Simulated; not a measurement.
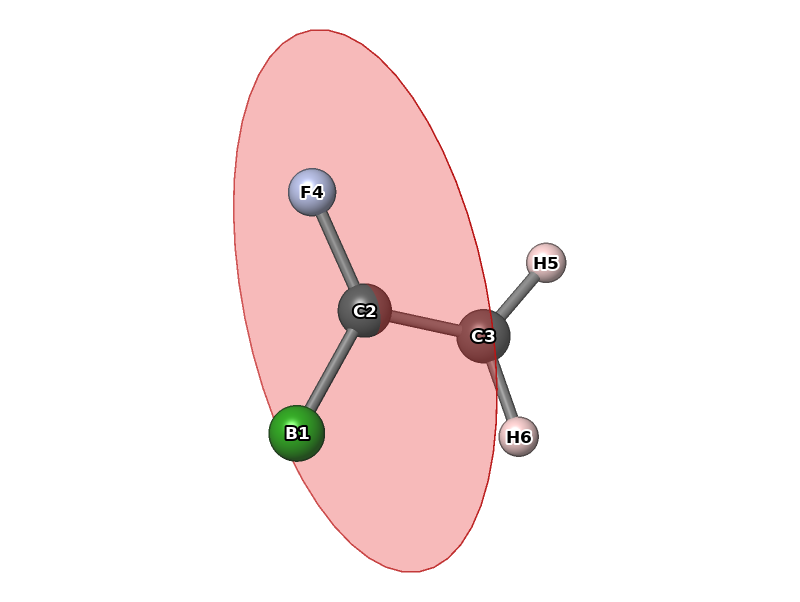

A disc through the centre of mass is drawn in. Distant atoms are faded towards the background colour. Computed geometry: PBE-D4/def2-SVP optimisation. No frequency run is at hand to confirm it as a minimum.

Is the plane of the disc a mirror plane of the structure?

Answer. No. The point group is Cs, with 1 mirror plane, and this plane isn't one of its mirror planes.

The calculation behind this (6 atoms in its input) took 20 s on 2 threads of Intel Xeon Platinum 8259CL. The host was shared with other jobs. The program was a development build.
